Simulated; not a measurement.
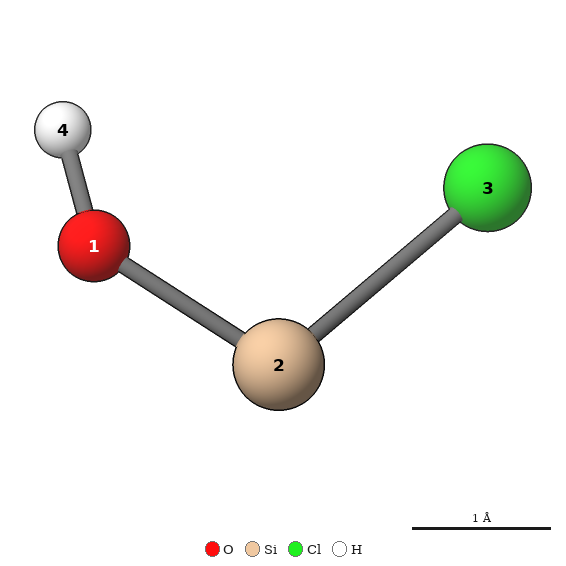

Simulated data, not a measurement (program: the program).

Geometry: moved along internal coordinates away from the minimum.

What are the angles Si2–O1–H4, O1–Si2–Cl3?

```csv
angle,degrees
Si2–O1–H4,138.4
O1–Si2–Cl3,101.3
```

Run time: the run behind this (4 atoms in its input) took 1.1 s of wall time on 2 threads (processor not recorded). The program was a development build.
